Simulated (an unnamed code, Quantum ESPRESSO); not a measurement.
# MnV in the B2 ordering: electron–phonon coupling with Quantum ESPRESSO, part 2 of 7

Each step names its level of theory.

So far. Step 2 (Relaxation): The largest force is now zero by symmetry and the largest stress component 1.5e-5 GPa. Step 3 (Ground state with pw.x): With these potentials, mesh and smearing the cell is at 0.025 GPa. The relaxed cell has a = 2.837 Å (conventional setting).

The structure was built from a prototype and need not be the compound's stable phase.

## Step 4: Phonons and couplings with ph.x: Fermi–Dirac smearing of 0.1 eV

Level of this step: DFT PBEsol, scalar-relativistic, plane waves, GBRV ultrasoft pseudopotentials (Quantum ESPRESSO).

ph.x gives each mode's frequency and linewidth; λ of a mode follows from Gaussian double-delta sums over the k mesh, here at four widths.

File ph.in:

```
phonons and couplings
&INPUTPH
  prefix          = 'x'
  outdir          = './tmp'
  tr2_ph          = 1.0d-15
  fildyn          = 'x.dyn'
  fildvscf        = 'dvscf'
  ldisp           = .true.
  nq1             = 2
  nq2             = 2
  nq3             = 2
  electron_phonon = 'simple'
  el_ph_ngauss    = 0
  el_ph_sigma     = 0.00734986
  el_ph_nsigma    = 4
  alpha_mix(1)    = 0.5
  amass(1)        = 54.938
  amass(2)        = 50.9415
/
```

Command:

```bash
$ OMP_NUM_THREADS=1 mpirun -n 4 ph.x -nk 4 -in ph.in > ph.x.log
```

Log:

```text
[banner, memory and clock lines left out]
Program PHONON v.7.5

     ./tmp/x.save/

     IMPORTANT: XC functional enforced from input :
     Exchange-correlation= PBESOL
                           (   1   4  10   8   0   0   0)
     Any further DFT definition will be discarded
     Please, verify this is what you really want

     G-vector sticks info

     Check: negative core charge=   -0.000036

     negative rho (up, down):  8.328E-04 0.000E+00
     Reading collected, re-writing distributed wavefunctions in ./tmp/

     Dynamical matrices for ( 2, 2, 2)  uniform grid of q-points
     (   4 q-points):
       N         xq(1)         xq(2)         xq(3)
       1   0.000000000   0.000000000   0.000000000
       2   0.000000000   0.000000000  -0.500000000
       3   0.000000000  -0.500000000  -0.500000000
       4  -0.500000000  -0.500000000  -0.500000000

     Number and degeneracy of irreps per q-point
       N         xq(1)         xq(2)         xq(3)   N irreps
       1   0.000000000   0.000000000   0.000000000       2
        3   3
       2   0.000000000   0.000000000  -0.500000000       4
        1   2   1   2
       3   0.000000000  -0.500000000  -0.500000000       4
        1   1   2   2
       4  -0.500000000  -0.500000000  -0.500000000       2
        3   3

     Saving dvscf to file. Distribute only q points, not irreducible representations.

     Calculation of q =    0.0000000   0.0000000   0.0000000

     phonons and couplings

     bravais-lattice index     =            1
     lattice parameter (alat)  =       5.3603  a.u.
     unit-cell volume          =     154.0138 (a.u.)^3
     number of atoms/cell      =            2
     number of atomic types    =            2
     kinetic-energy cut-off    =      52.0000  Ry
     charge density cut-off    =     416.0000  Ry
     convergence threshold     =      1.0E-15
     beta                      =       0.5000
     number of iterations used =            4
     Exchange-correlation= PBESOL
                           (   1   4  10   8   0   0   0)

     celldm(1)=    5.36027  celldm(2)=    0.00000  celldm(3)=    0.00000
     celldm(4)=    0.00000  celldm(5)=    0.00000  celldm(6)=    0.00000

     crystal axes: (cart. coord. in units of alat)
               a(1) = (  1.0000  0.0000  0.0000 )
               a(2) = (  0.0000  1.0000  0.0000 )
               a(3) = (  0.0000  0.0000  1.0000 )

     reciprocal axes: (cart. coord. in units 2 pi/alat)
               b(1) = (  1.0000  0.0000  0.0000 )
               b(2) = (  0.0000  1.0000  0.0000 )
               b(3) = (  0.0000  0.0000  1.0000 )

     Atoms inside the unit cell:

     Cartesian axes

     site n.  atom      mass           positions (alat units)
        1  Mn     54.9380   tau(    1) = (    0.00000    0.00000    0.00000  )
        2  V      50.9415   tau(    2) = (    0.50000    0.50000    0.50000  )

     Computing dynamical matrix for
                    q = (   0.0000000   0.0000000   0.0000000 )

     49 Sym.Ops. (with q -> -q+G )

     G cutoff =  302.7657  (  22119 G-vectors)     FFT grid: ( 36, 36, 36)
     G cutoff =  151.3829  (   7809 G-vectors)  smooth grid: ( 25, 25, 25)

     number of k points=    35  Fermi-Dirac smearing, width (Ry)=  0.0073

     PseudoPot. # 1 for Mn read from file:
     ./pseudo/Mn.upf
     Pseudo is Ultrasoft + core correction, Zval = 15.0
     Using radial grid of  859 points,  6 beta functions with:
                l(1) =   0
                l(2) =   0
                l(3) =   1
                l(4) =   1
                l(5) =   2
                l(6) =   2
     Q(r) pseudized with  8 coefficients,  rinner =    0.950   0.950   0.950
                                                       0.950   0.950

     PseudoPot. # 2 for V  read from file:
     ./pseudo/V.upf
     Pseudo is Ultrasoft + core correction, Zval = 13.0
     Using radial grid of  853 points,  6 beta functions with:
                l(1) =   0
                l(2) =   0
                l(3) =   1
                l(4) =   1
                l(5) =   2
                l(6) =   2
     Q(r) pseudized with  8 coefficients,  rinner =    1.100   1.100   1.100
                                                       1.100   1.100

     Mode symmetry, O_h (m-3m)  point group:

     Atomic displacements:
     There are    2 irreducible representations

     Representation     1      3 modes -  To be done

     Representation     2      3 modes -  To be done

     Alpha used in Ewald sum =   2.8000

     negative rho (up, down):  8.328E-04 0.000E+00

     Representation #   1 modes #   1   2   3

     Self-consistent Calculation

     Pert. #  1: Fermi energy shift (Ry) =     0.0000E+00     0.0000E+00
     Pert. #  2: Fermi energy shift (Ry) =     0.0000E+00     0.0000E+00
     Pert. #  3: Fermi energy shift (Ry) =     0.0000E+00     0.0000E+00

      thresh= 1.000E-02 alpha_mix =  0.500 |ddv_scf|^2 =  6.754E-06

     Pert. #  1: Fermi energy shift (Ry) =     0.0000E+00     0.0000E+00
     Pert. #  2: Fermi energy shift (Ry) =     0.0000E+00     0.0000E+00
     Pert. #  3: Fermi energy shift (Ry) =     0.0000E+00     0.0000E+00

      thresh= 2.599E-04 alpha_mix =  0.500 |ddv_scf|^2 =  5.253E-08

     Pert. #  1: Fermi energy shift (Ry) =     0.0000E+00     0.0000E+00
     Pert. #  2: Fermi energy shift (Ry) =     0.0000E+00     0.0000E+00
     Pert. #  3: Fermi energy shift (Ry) =     0.0000E+00     0.0000E+00

      thresh= 2.292E-05 alpha_mix =  0.500 |ddv_scf|^2 =  4.296E-09

     Pert. #  1: Fermi energy shift (Ry) =     0.0000E+00     0.0000E+00
     Pert. #  2: Fermi energy shift (Ry) =     0.0000E+00     0.0000E+00
     Pert. #  3: Fermi energy shift (Ry) =     0.0000E+00     0.0000E+00

      thresh= 6.554E-06 alpha_mix =  0.500 |ddv_scf|^2 =  1.063E-10

     Pert. #  1: Fermi energy shift (Ry) =     0.0000E+00     0.0000E+00
     Pert. #  2: Fermi energy shift (Ry) =     0.0000E+00     0.0000E+00
     Pert. #  3: Fermi energy shift (Ry) =     0.0000E+00     0.0000E+00

      thresh= 1.031E-06 alpha_mix =  0.500 |ddv_scf|^2 =  1.436E-12

     Pert. #  1: Fermi energy shift (Ry) =     0.0000E+00     0.0000E+00
[...]
thresh= 1.198E-07 alpha_mix =  0.500 |ddv_scf|^2 =  4.970E-15

[...]
thresh= 7.050E-09 alpha_mix =  0.500 |ddv_scf|^2 =  5.573E-16

     End of self-consistent calculation

     Convergence has been achieved

     Representation #   2 modes #   4   5   6

     Self-consistent Calculation

[...]
thresh= 1.000E-02 alpha_mix =  0.500 |ddv_scf|^2 =  1.124E-05

[...]
thresh= 3.352E-04 alpha_mix =  0.500 |ddv_scf|^2 =  1.954E-07

[...]
k = 0.2500 0.2500 0.2500 (   973 PWs)   bands (ev):

[...]
k = 0.2500 0.2500 0.3750 (   978 PWs)   bands (ev):

[...]
k = 0.2500 0.2500-0.5000 (   964 PWs)   bands (ev):

[...]
k = 0.2500 0.3750 0.3750 (   984 PWs)   bands (ev):

[...]
k =-0.2500-0.1250-0.1250 (   978 PWs)   bands (ev):

[...]
k = 0.2500 0.3750-0.5000 (   980 PWs)   bands (ev):

[...]
k =-0.2500-0.1250-1.0000 (   979 PWs)   bands (ev):

[...]
k = 0.2500-0.5000-0.5000 (   988 PWs)   bands (ev):

[...]
k =-0.2500-1.0000-1.0000 (   976 PWs)   bands (ev):

[...]
k = 0.3750 0.3750 0.3750 (   985 PWs)   bands (ev):

[...]
k =-0.1250-0.1250-0.1250 (   964 PWs)   bands (ev):

[...]
k = 0.3750 0.3750-0.5000 (   982 PWs)   bands (ev):

[...]
k =-0.1250-0.1250-1.0000 (   973 PWs)   bands (ev):

[...]
k = 0.3750-0.5000-0.5000 (   976 PWs)   bands (ev):

[...]
k =-0.1250-1.0000-1.0000 (   981 PWs)   bands (ev):

[...]
12.0647  15.4031  15.4230  18.6858  18.6858  18.8115  20.6344  20.9745
    22.0151  22.0151  22.3349  28.8527  31.0914  31.0914  37.0980  37.9156

          k =-0.5000-0.5000-0.5000 (   968 PWs)   bands (ev):

   -59.2377 -44.3157 -28.2074 -28.2074 -28.2074 -18.4661 -18.4661 -18.4661
    17.3044  17.3044  17.3044  17.3222  17.3222  17.3222  20.4946  20.4946
    22.2115  22.2115  29.8728  29.8728  29.8728  30.4783  30.4783  30.4783

          k =-1.0000-1.0000-1.0000 (   949 PWs)   bands (ev):

   -59.2694 -44.4077 -28.1229 -28.1229 -28.1229 -18.2184 -18.2184 -18.2184
    11.7170  15.2234  15.2234  18.7033  18.7033  18.7033  20.8815  20.8815
    22.4713  22.4713  22.4713  30.2961  30.2961  30.2961  37.1365  37.1365

     the Fermi energy is    19.6165 ev

     Writing config to output data dir ./tmp/_ph0/x.q_4/x.save/ :
     XML data file

     phonons and couplings

     bravais-lattice index     =            1
     lattice parameter (alat)  =       5.3603  a.u.
     unit-cell volume          =     154.0138 (a.u.)^3
     number of atoms/cell      =            2
     number of atomic types    =            2
     kinetic-energy cut-off    =      52.0000  Ry
     charge density cut-off    =     416.0000  Ry
     convergence threshold     =      1.0E-15
     beta                      =       0.5000
     number of iterations used =            4
     Exchange-correlation= PBESOL
                           (   1   4  10   8   0   0   0)

     celldm(1)=    5.36027  celldm(2)=    0.00000  celldm(3)=    0.00000
     celldm(4)=    0.00000  celldm(5)=    0.00000  celldm(6)=    0.00000

     crystal axes: (cart. coord. in units of alat)
               a(1) = (  1.0000  0.0000  0.0000 )
               a(2) = (  0.0000  1.0000  0.0000 )
               a(3) = (  0.0000  0.0000  1.0000 )

     reciprocal axes: (cart. coord. in units 2 pi/alat)
               b(1) = (  1.0000  0.0000  0.0000 )
               b(2) = (  0.0000  1.0000  0.0000 )
               b(3) = (  0.0000  0.0000  1.0000 )

     Atoms inside the unit cell:

     Cartesian axes

     site n.  atom      mass           positions (alat units)
        1  Mn     54.9380   tau(    1) = (    0.00000    0.00000    0.00000  )
        2  V      50.9415   tau(    2) = (    0.50000    0.50000    0.50000  )

     Computing dynamical matrix for
                    q = (  -0.5000000  -0.5000000  -0.5000000 )

     49 Sym.Ops. (with q -> -q+G )

     G cutoff =  302.7657  (  22119 G-vectors)     FFT grid: ( 36, 36, 36)
     G cutoff =  151.3829  (   7809 G-vectors)  smooth grid: ( 25, 25, 25)

     number of k points=    70  Fermi-Dirac smearing, width (Ry)=  0.0073

     PseudoPot. # 1 for Mn read from file:
     ./pseudo/Mn.upf
     Pseudo is Ultrasoft + core correction, Zval = 15.0
     Using radial grid of  859 points,  6 beta functions with:
[...]
l(5) =   2
                l(6) =   2
     Q(r) pseudized with  8 coefficients,  rinner =    0.950   0.950   0.950
                                                       0.950   0.950

     PseudoPot. # 2 for V  read from file:
     ./pseudo/V.upf
     Pseudo is Ultrasoft + core correction, Zval = 13.0
     Using radial grid of  853 points,  6 beta functions with:
                l(1) =   0
                l(2) =   0
                l(3) =   1
                l(4) =   1
                l(5) =   2
                l(6) =   2
     Q(r) pseudized with  8 coefficients,  rinner =    1.100   1.100   1.100
                                                       1.100   1.100

     Mode symmetry, O_h (m-3m)  point group:

     Atomic displacements:
     There are    2 irreducible representations

     Representation     1      3 modes -  To be done

     Representation     2      3 modes -  To be done

     Alpha used in Ewald sum =   2.8000

     negative rho (up, down):  8.328E-04 0.000E+00

     Representation #   1 modes #   1   2   3

     Self-consistent Calculation

[...]
thresh= 7.192E-09 alpha_mix =  0.500 |ddv_scf|^2 =  1.186E-17

     End of self-consistent calculation

     Convergence has been achieved

     Representation #   2 modes #   4   5   6

     Self-consistent Calculation

      thresh= 1.000E-02 alpha_mix =  0.500 |ddv_scf|^2 =  2.449E-05

      thresh= 4.949E-04 alpha_mix =  0.500 |ddv_scf|^2 =  3.295E-07

      thresh= 5.740E-05 alpha_mix =  0.500 |ddv_scf|^2 =  1.834E-08

      thresh= 1.354E-05 alpha_mix =  0.500 |ddv_scf|^2 =  2.465E-10

      thresh= 1.570E-06 alpha_mix =  0.500 |ddv_scf|^2 =  6.660E-13

      thresh= 8.161E-08 alpha_mix =  0.500 |ddv_scf|^2 =  1.047E-13

      thresh= 3.235E-08 alpha_mix =  0.500 |ddv_scf|^2 =  6.438E-17

     End of self-consistent calculation

     Convergence has been achieved

     Number of q in the star =    1
     List of q in the star:
          1  -0.500000000  -0.500000000  -0.500000000

     Diagonalizing the dynamical matrix

     q = (   -0.500000000  -0.500000000  -0.500000000 )

 **************************************************************************
     freq (    1) =       8.845579 [THz] =     295.056748 [cm-1]
     freq (    2) =       8.845579 [THz] =     295.056748 [cm-1]
     freq (    3) =       8.845579 [THz] =     295.056748 [cm-1]
     freq (    4) =       9.198168 [THz] =     306.817854 [cm-1]
     freq (    5) =       9.198168 [THz] =     306.817854 [cm-1]
     freq (    6) =       9.198168 [THz] =     306.817854 [cm-1]
 **************************************************************************

     Mode symmetry, O_h (m-3m)  point group:

     freq (   1-   3) =        295.1  [cm-1]   --> T_2g G_25' G_5+
     freq (   4-   6) =        306.8  [cm-1]   --> T_1u G_15  G_4-

     Gaussian Broadening:   0.007 Ry, ngauss=   0
     DOS =  5.207893 states/spin/Ry/Unit Cell at Ef= 19.625418 eV
     double delta at Ef =  6.645216
[...]
Gaussian Broadening:   0.015 Ry, ngauss=   0
     DOS =  5.316334 states/spin/Ry/Unit Cell at Ef= 19.615543 eV
     double delta at Ef = 82.542779
[...]
Gaussian Broadening:   0.022 Ry, ngauss=   0
     DOS =  6.070870 states/spin/Ry/Unit Cell at Ef= 19.617187 eV
     double delta at Ef =133.431902
[...]
lambda(    5)=  0.0377   gamma=   18.49 GHz
     lambda(    6)=  0.0377   gamma=   18.49 GHz

     Gaussian Broadening:   0.029 Ry, ngauss=   0
     DOS =  6.954834 states/spin/Ry/Unit Cell at Ef= 19.617153 eV
     double delta at Ef =157.198463
     lambda(    1)=  0.0775   gamma=   40.29 GHz
     lambda(    2)=  0.0775   gamma=   40.29 GHz
     lambda(    3)=  0.0775   gamma=   40.29 GHz
     lambda(    4)=  0.0481   gamma=   27.03 GHz
     lambda(    5)=  0.0481   gamma=   27.03 GHz
     lambda(    6)=  0.0481   gamma=   27.03 GHz
```

Numbers from this step:

| Item | Value |
| --- | --- |
| highest frequency, solved or plainly interpolated | 382.2 cm⁻¹ |
| omega log against width | 37.91, 31.26, 28.31, 27.33 meV, at widths 0.1 to 0.4 eV |

As ph.x prints them, no sum rule imposed; at the zone centre the sum is no linewidth. Double-delta sums:

```
  q1    q2    q3  star  mode  omega (meV)  lambda_q, sigma 0.1 eV  lambda_q, sigma 0.2 eV  lambda_q, sigma 0.3 eV  lambda_q, sigma 0.4 eV  half width at sigma 0.2 (meV)
   0     0     0     1     1        0.698                       0                       0                       0                       0                              0
   0     0     0     1     2        0.698                       0                       0                       0                       0                              0
   0     0     0     1     3        0.698                       0                       0                       0                       0                              0
   0     0     0     1     4        31.54                  0.0138                  0.1011                  0.1229                  0.1382                         0.1234
   0     0     0     1     5        31.54                  0.0138                  0.1011                  0.1229                  0.1382                         0.1234
   0     0     0     1     6        31.54                  0.0138                  0.1011                  0.1229                  0.1382                         0.1234
   0     0  -0.5     3     1        21.42                       0                  0.0247                  0.0901                  0.1249                        0.01394
   0     0  -0.5     3     2        21.42                       0                  0.0247                  0.0901                  0.1249                        0.01394
   0     0  -0.5     3     3        27.16                 2.00e-4                  0.0052                  0.0301                  0.0522                       0.004673
   0     0  -0.5     3     4        27.16                 2.00e-4                  0.0052                  0.0301                  0.0522                       0.004673
   0     0  -0.5     3     5        38.88                  0.0071                  0.0588                  0.0569                  0.0492                         0.1091
   0     0  -0.5     3     6        47.39                 9.00e-4                  0.0112                  0.0171                   0.024                        0.03098
   0  -0.5  -0.5     3     1        23.09                  0.0172                  0.1165                  0.1872                  0.2195                        0.07618
   0  -0.5  -0.5     3     2        26.05                   0.009                  0.0486                  0.0805                   0.123                        0.04049
   0  -0.5  -0.5     3     3         34.7                  0.0416                  0.0304                  0.0252                  0.0233                        0.04491
   0  -0.5  -0.5     3     4         34.7                  0.0416                  0.0304                  0.0252                  0.0233                        0.04491
   0  -0.5  -0.5     3     5         41.4                  0.1104                   0.037                    0.03                  0.0295                        0.07792
   0  -0.5  -0.5     3     6         41.4                  0.1104                   0.037                    0.03                  0.0295                        0.07792
-0.5  -0.5  -0.5     1     1        36.58                  0.0115                  0.1062                   0.104                  0.0775                         0.1745
-0.5  -0.5  -0.5     1     2        36.58                  0.0115                  0.1062                   0.104                  0.0775                         0.1745
-0.5  -0.5  -0.5     1     3        36.58                  0.0115                  0.1062                   0.104                  0.0775                         0.1745
-0.5  -0.5  -0.5     1     4        38.04                       0                  0.0155                  0.0377                  0.0481                         0.0275
-0.5  -0.5  -0.5     1     5        38.04                       0                  0.0155                  0.0377                  0.0481                         0.0275
-0.5  -0.5  -0.5     1     6        38.04                       0                  0.0155                  0.0377                  0.0481                         0.0275
```

Mean over the q mesh without its centre; few wavevectors enter, so none of the widths can be taken as converged. Coupling constant λ, lambda against Gaussian width:

```
Gaussian width (eV)  coupling constant λ, lambda
              0.100                         0.15
              0.200                        0.236
              0.300                        0.357
              0.400                        0.429
```

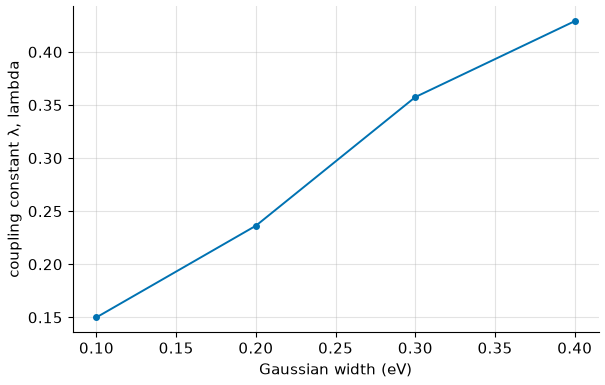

Coupling constant λ, lambda, plotted against Gaussian width.

λ runs from 0.15 at 0.1 eV to 0.429 at 0.4 eV.

(Part 2 of 7 ends here.)

[Logs are printed without paths, hosts, clocks, repeated set-up lines and the standing remarks that a program may print on its own settings, such as how far it seeks lower states.]

[Hosts, paths, dates, database ids (printed as entryN), source tags and the programs' standing remarks are cut or masked in the printed files.]
